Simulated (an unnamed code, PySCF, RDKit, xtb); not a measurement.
**CH9AlSi2: from the formula to a structure**

Given the formula CH9AlSi2 and nothing else, which arrangement of the atoms is the most stable in the gas at 298.15 K, and what are its properties?

The funnel: GFN2-xTB relaxations, single points with a density functional, relaxations at r2SCAN-D4/def2-SVP, harmonic vibrations, and a last energy at a higher level. All values are calculated.

5 further runs of the same task are left out: 5 set aside as unsound or not needed.

### 1 Candidates

All bonding patterns within simple valence rules are listed by program: one Lewis structure each, at most two rings and one unusual centre or charged pair. O–O, O–halogen and N–halogen bonds and N–N–N chains are not drawn. That gives 17 candidates.

c008 [AlH3-][SiH+]C[SiH3]; c011 [CH3][Al@H-]([SiH2+])[SiH3]; c050 [SiH3][CH2][AlH][SiH3]; c186 C[SiH2][SiH+][AlH3-]; c203 [CH3][AlH][SiH2][SiH3]; c218 [CH3][AlH2-][SiH+][SiH3]; c251 [CH3][Al]([SiH3])[SiH3]; c408 C[SiH2][SiH2][AlH2]; c593 C[Si+]([AlH3-])[SiH3]; c611 [AlH2][CH]([SiH3])[SiH3]; c617 C[SiH+][AlH2-][SiH3]; c629 [SiH2+][AlH2-][CH2][SiH3]; c630 C[SiH2][AlH2-][SiH2+]; c668 [AlH2][SiH2]C[SiH3]; c822 C[SiH2][AlH][SiH3]; c925 [AlH2][CH2][SiH2][SiH3]; c930 C[Si@H]([AlH2])[SiH3].

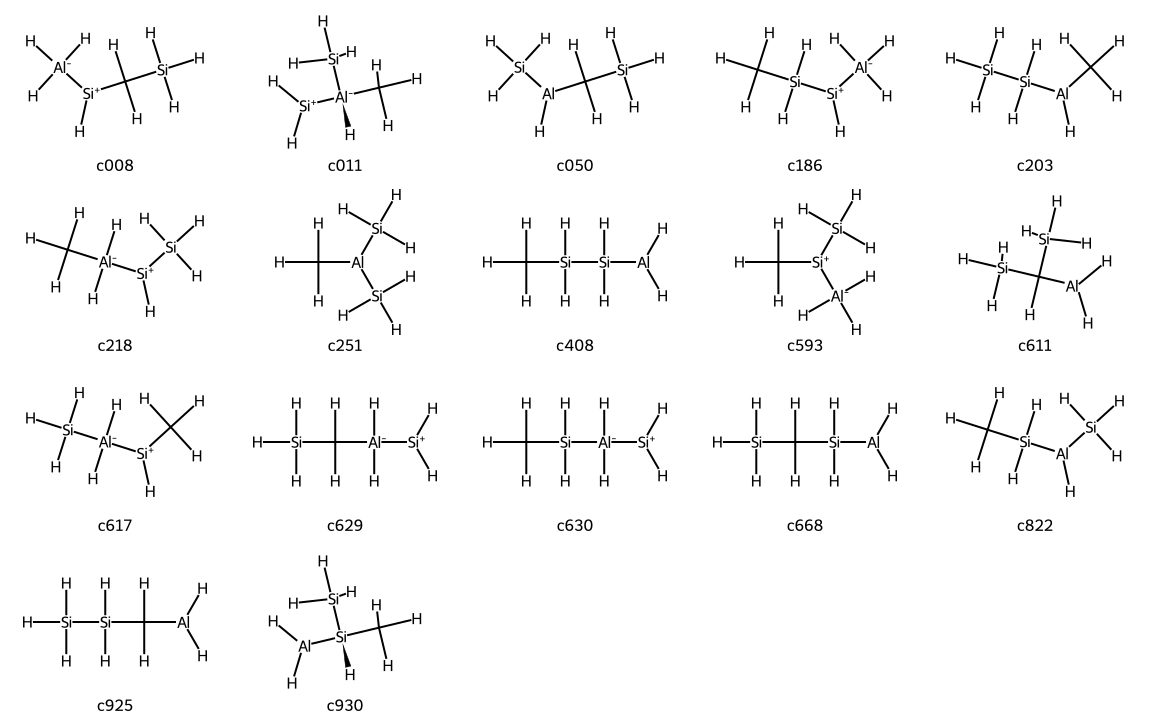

Structural formulas of the candidates.

Candidates are built by distance geometry, with a force field where one applies, in up to four conformers (letters a to d). 1 start with atoms placed at random is added, to find patterns that the rules miss.

### 2 Search with GFN2-xTB

All 41 starts are relaxed the same way. One of them, c925a (enumerated, embedded by distance geometry and UFF), in full:

Input file start.xyz:

```xyz
13
c925a
C     -0.720403     1.264339     0.173886
Al     1.127122     0.540510     0.202075
Si    -1.998229    -0.088698     0.326897
Si    -1.991327    -1.343582    -1.536006
H      1.355537    -1.028639     0.318306
H      2.428590     1.490217     0.076313
H     -0.865869     1.820927    -0.808851
H     -0.869129     1.998527     1.004756
H     -1.610845    -0.895750     1.506792
H     -3.313476     0.490596     0.454642
H     -2.963767    -2.394783    -1.370332
H     -0.660835    -1.994398    -1.689420
H     -2.275479    -0.534712    -2.665095
```

Run with:

```sh
$ xtb start.xyz --gfn 2 --opt
```

The log of the run, shortened:

```text
* xtb version 6.7.1
[...]
          :  # basis functions                  43          :
[...]
          :  # electrons                        24          :
[...]
          :  Hamiltonian                  GFN2-xTB          :
[...]
          :  net charge                          0          :
          :  unpaired electrons                  0          :
[...]
   *** convergence criteria satisfied after 15 iterations ***
[...]
   *** GEOMETRY OPTIMIZATION CONVERGED AFTER 39 ITERATIONS ***
[...]
   *** convergence criteria satisfied after 3 iterations ***
[...]
         ::                     SUMMARY                     ::
         :::::::::::::::::::::::::::::::::::::::::::::::::::::
         :: total energy             -11.223092395142 Eh    ::
         :: gradient norm              0.000755579277 Eh/a0 ::
         :: HOMO-LUMO gap              4.161800714888 eV    ::
         ::.................................................::
         :: SCC energy               -11.335928080429 Eh    ::
         :: -> isotropic ES            0.047299002816 Eh    ::
         :: -> anisotropic ES          0.003370040291 Eh    ::
         :: -> anisotropic XC          0.000827065204 Eh    ::
         :: -> dispersion             -0.009772069683 Eh    ::
         :: repulsion energy           0.112835685287 Eh    ::
         :: add. restraining           0.000000000000 Eh    ::
         :: total charge              -0.000000000000 e     ::
         :::::::::::::::::::::::::::::::::::::::::::::::::::::
[...]
        12        2.0000           -0.3727156             -10.1421 (HOMO)
        13                         -0.2197722              -5.9803 (LUMO)
[...]
          | TOTAL ENERGY              -11.223092395142 Eh   |
          | GRADIENT NORM               0.000755579277 Eh/α |
          | HOMO-LUMO GAP               4.161800714888 eV   |
           -------------------------------------------------
[...]
```

### 3 Distinct minima at GFN2-xTB

41 of the 41 relaxations converged; 3 ended on a minimum already found. 38 distinct structures remain, the lowest 22 here:

```
label  start               SMILES after     spin  energy (kcal/mol)
c008a  drawn   [AlH3][SiH][CH2][SiH3] ‡  singlet                0.0
c008b  drawn   [AlH3][SiH][CH2][SiH3] ‡  singlet                0.9
c611a  drawn   [AlH2][CH]([SiH3])[SiH3]  singlet                1.6
c668b  drawn        [AlH2][SiH2]C[SiH3]  singlet                4.6
c593b  drawn  [CH3][Si]([AlH3])[SiH3] ‡  singlet                4.7
c593a  drawn  [CH3][Si]([AlH3])[SiH3] ‡  singlet                5.0
c668a  drawn        [AlH2][SiH2]C[SiH3]  singlet                6.0
c925a  drawn    [AlH2][CH2][SiH2][SiH3]  singlet                6.3
c925b  drawn    [AlH2][CH2][SiH2][SiH3]  singlet                6.3
c186a  drawn   [CH3][SiH2][SiH][AlH3] ‡  singlet                6.5
c186b  drawn   [CH3][SiH2][SiH][AlH3] ‡  singlet                7.0
c925c  drawn    [AlH2][CH2][SiH2][SiH3]  singlet                7.8
c925d  drawn    [AlH2][CH2][SiH2][SiH3]  singlet                8.6
c050a  drawn     [SiH3][CH2][AlH][SiH3]  singlet               10.1
c050b  drawn     [SiH3][CH2][AlH][SiH3]  singlet               10.2
c408d  drawn        C[SiH2][SiH2][AlH2]  singlet               10.8
c408b  drawn        C[SiH2][SiH2][AlH2]  singlet               10.9
c629d  drawn  [SiH2][AlH2][CH2][SiH3] ‡  singlet               11.6
c629b  drawn  [SiH2][AlH2][CH2][SiH3] ‡  singlet               11.7
c629c  drawn  [SiH2][AlH2][CH2][SiH3] ‡  singlet               12.1
c408c  drawn        C[SiH2][SiH2][AlH2]  singlet               12.6
c930a  drawn      C[Si@H]([AlH2])[SiH3]  singlet               12.6
```

‡ marks the bonded skeleton alone, with all bonds drawn single: no Lewis structure was assigned that passes a check against the bond lengths.

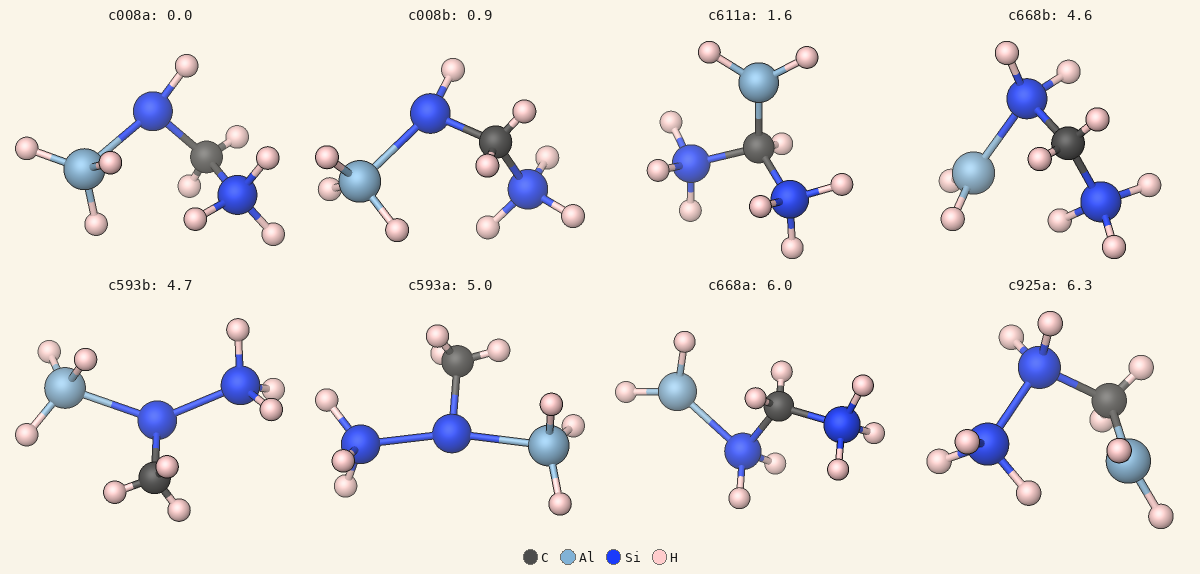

The 8 lowest minima that did not fall apart, with their GFN2-xTB energies in kcal/mol.

### 4 Second filter: single points

A choice of the minima (the low ones first, few conformers of a pattern, up to a cap) and the lowest that fell apart get a single point at r2SCAN-D4/def2-SVP on the tight-binding geometry, and one at HF/STO-3G for comparison. The lowest singlets are also tried as triplets at the same geometry (label ending in t). Within 40 kcal/mol but not screened, among others: c925c, c925d, c629b, c629c, c408c, c930a, c617b, c617c, c617a, c822b and 11 more. The first, c008a:

Input file input.yaml:

```yaml
crystal:
  periodic: [false, false, false]
  atoms:
    - {symbol: C, position_ang: [-1.583324, 0.331236, -0.374132]}
    - {symbol: Al, position_ang: [0.002752, -2.249624, 1.416766]}
    - {symbol: Si, position_ang: [-1.329334, -0.141891, 1.446804]}
    - {symbol: Si, position_ang: [0.098100, 0.689525, -1.228526]}
    - {symbol: H, position_ang: [1.358492, -1.413690, 1.545639]}
    - {symbol: H, position_ang: [-0.324144, -3.239269, 2.589401]}
    - {symbol: H, position_ang: [-0.265433, -2.810448, -0.040288]}
    - {symbol: H, position_ang: [-1.257278, 1.235746, 2.022832]}
    - {symbol: H, position_ang: [-2.249473, 1.182903, -0.510582]}
    - {symbol: H, position_ang: [-2.031791, -0.510235, -0.904840]}
    - {symbol: H, position_ang: [0.993058, -0.435019, -0.971432]}
    - {symbol: H, position_ang: [0.641940, 1.936118, -0.680934]}
    - {symbol: H, position_ang: [-0.152745, 0.868869, -2.662004]}
basis:
  gaussian:
    orbitals: def2-SVP
hamiltonian:
  xc: {name: r2SCAN}
  dispersion: d4
scf:
  lower_state_search: off
```

Run with:

```sh
$ dft run input.yaml --threads 2 --pin off --max-ram 4350MiB --events-out events.jsonl --progress --plain --runs-dir runs
```

The log of the run, shortened:

```text
Warning: RAYON_NUM_THREADS=2 ignored (pool sized by the plan → 2); use --threads N
Functional definition: r2SCAN
  name "r2SCAN"
[...]
1265 factors; their error is unknown
[...]
mean field -23522.79762982 eV, -864.4468685710 hartree, gradient 8.3e-6 eV, S^2 0.000000; 0 other end points of the search recorded, 0 dependent functions left out
reference -23522.79764353 eV, -864.4468690748 hartree; 28, 28 occupied and 85, 85 virtual orbitals, 1265 factors
Total energy: -23522.88083663 eV, -864.4499263648 hartree
Checks for a lower state left out: stability, starts, cluster_reference, orbital_swaps, neighbouring_geometries, increment
```

Wall time 2.1 s (2 threads of Arm Neoverse V2, shared host).

Relative energies in kcal/mol, each column from its lowest structure that stays in one piece:

```
 label                     SMILES     spin  GFN2-xTB  HF/STO-3G  r2SCAN-D4/def2-SVP
 c611a   [AlH2][CH]([SiH3])[SiH3]  singlet       1.6        3.3                 0.0
 c050a     [SiH3][CH2][AlH][SiH3]  singlet      10.1        0.0                 1.3
 c050b     [SiH3][CH2][AlH][SiH3]  singlet      10.2        0.0                 1.5
 c925b    [AlH2][CH2][SiH2][SiH3]  singlet       6.3        1.9                 2.3
 c925a    [AlH2][CH2][SiH2][SiH3]  singlet       6.3        2.3                 2.3
 c408b        C[SiH2][SiH2][AlH2]  singlet      10.9        2.3                 3.3
 c408d        C[SiH2][SiH2][AlH2]  singlet      10.8        2.9                 3.7
 c668b        [AlH2][SiH2]C[SiH3]  singlet       4.6       13.5                 5.6
 c668a        [AlH2][SiH2]C[SiH3]  singlet       6.0       16.1                11.7
 c186b   [CH3][SiH2][SiH][AlH3] ‡  singlet       7.0       57.5                38.0
 c186a   [CH3][SiH2][SiH][AlH3] ‡  singlet       6.5       58.9                38.3
 c593b  [CH3][Si]([AlH3])[SiH3] ‡  singlet       4.7       55.5                38.5
 c629d  [SiH2][AlH2][CH2][SiH3] ‡  singlet      11.6       51.8                40.1
 c008a   [AlH3][SiH][CH2][SiH3] ‡  singlet       0.0       58.3                40.3
 c008b   [AlH3][SiH][CH2][SiH3] ‡  singlet       0.9       55.7                41.0
 c593a  [CH3][Si]([AlH3])[SiH3] ‡  singlet       5.0       55.9                42.8
c050at     [SiH3][CH2][AlH][SiH3]  triplet         –          –                86.0
  c966  [CH2][AlH][SiH2].[SiH4] ‡  singlet      57.7      171.9                87.2
c611at   [AlH2][CH]([SiH3])[SiH3]  triplet         –          –               102.4
```

‡ marks the bonded skeleton alone, with all bonds drawn single: no Lewis structure was assigned that passes a check against the bond lengths.

Measured from c611a, GFN2-xTB misplaces c008a by 42 kcal/mol against r2SCAN-D4/def2-SVP, so minima dropped on its energies alone could hide the lowest isomer.

### 5 Third filter: density-functional geometries

6 candidates are relaxed at r2SCAN-D4/def2-SVP (chosen among the lowest in one piece). The first, c611a:

Input file input.yaml:

```yaml
crystal:
  periodic: [false, false, false]
  atoms:
    - symbol: C
      position_ang: [-1.479090, -0.080671, -0.396935]
    - symbol: Al
      position_ang: [-1.118349, -2.007582, -0.071146]
    - symbol: Si
      position_ang: [-1.015379, 0.920228, 1.157593]
    - symbol: Si
      position_ang: [-0.570668, 0.488792, -1.976503]
    - symbol: H
      position_ang: [-1.696887, -2.818733, 1.120486]
    - symbol: H
      position_ang: [-0.187101, -2.855903, -0.983235]
    - symbol: H
      position_ang: [-2.554509, 0.083323, -0.565598]
    - symbol: H
      position_ang: [0.419657, 0.752656, 1.430781]
    - symbol: H
      position_ang: [-1.302399, 2.349438, 0.984311]
    - symbol: H
      position_ang: [-1.770299, 0.436326, 2.322081]
    - symbol: H
      position_ang: [0.879222, 0.330292, -1.816447]
    - symbol: H
      position_ang: [-0.863579, 1.898915, -2.267840]
    - symbol: H
      position_ang: [-1.022988, -0.317634, -3.121877]
basis:
  gaussian:
    orbitals: def2-SVP
hamiltonian:
  xc: {name: r2SCAN}
  dispersion: d4
scf:
  lower_state_search: off
relax:
  f_tol: 0.003
```

Run with:

```sh
$ dft run input.yaml --threads 2 --pin off --max-ram 4350MiB --events-out events.jsonl --progress --plain --runs-dir runs
```

The log of the run, shortened:

```text
Warning: RAYON_NUM_THREADS=2 ignored (pool sized by the plan → 2); use --threads N
[...]
[... 2 set-up lines as earlier in the session ...]
[...]
1265 factors; their error is unknown
[...]
mean field -23524.54812354 eV, -864.5111980286 hartree, gradient 2.6e-6 eV, S^2 0.000000; 0 other end points of the search recorded, 0 dependent functions left out
[...]
reference -23524.54813708 eV, -864.5111985263 hartree; 28, 28 occupied and 85, 85 virtual orbitals, 1265 factors
[...]
Atom 9 at    -1.420513     0.415061     2.405167 Å, force     0.000058     0.000055     0.000737 eV/Å
Atom 10 at     0.781645     0.386394    -1.904238 Å, force    -0.000422     0.000244    -0.000476 eV/Å
Atom 11 at    -1.092468     1.881963    -2.278171 Å, force     0.000151    -0.000495    -0.000244 eV/Å
Atom 12 at    -1.170918    -0.391693    -3.099925 Å, force     0.000173     0.000334    -0.000087 eV/Å
Dipole moment:    -0.153526    -0.004318    -0.005717 e Å
Checks for a lower state left out: stability, starts, cluster_reference, orbital_swaps, neighbouring_geometries, increment
```

Wall time 76 s (2 threads of Arm Neoverse V2, shared host).

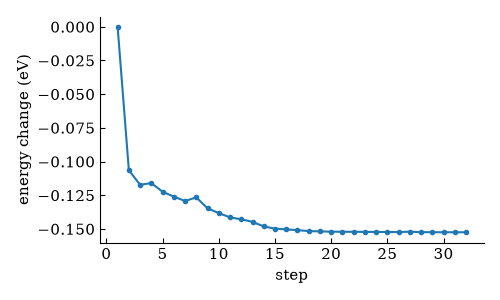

Energy along the run, all evaluated steps.

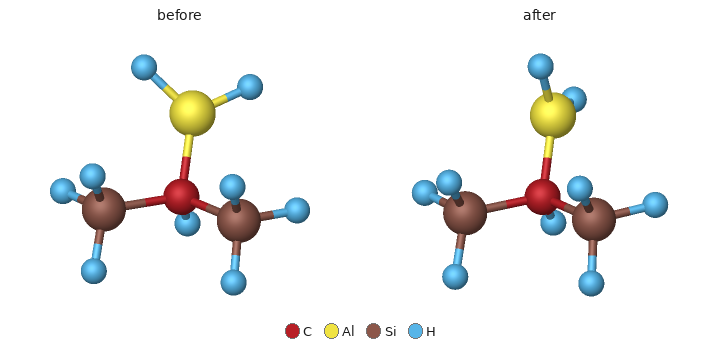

Before and after, at one scale.

After the run. Bond lengths: C1–Al2 1.958 Å, C1–Si3 1.882 Å, C1–Si4 1.882 Å, Al2–H5 1.588 Å, Al2–H6 1.589 Å, C1–H7 1.109 Å, Si3–H8 1.495 Å, Si3–H9 1.496 Å, Si3–H10 1.499 Å, Si4–H11 1.495 Å, Si4–H12 1.496 Å, Si4–H13 1.499 Å. Some angles: Al2–C1–Si3 111.8°, Al2–C1–Si4 111.7°, Si3–C1–Si4 111.6°, C1–Al2–H5 119.3°, C1–Al2–H6 119.5°, Al2–C1–H7 106.6°, Si3–C1–H7 107.4°, Si4–C1–H7 107.5°, C1–Si3–H8 110.2°, C1–Si3–H9 111.9°.

(Continued in part 2 of 3.)
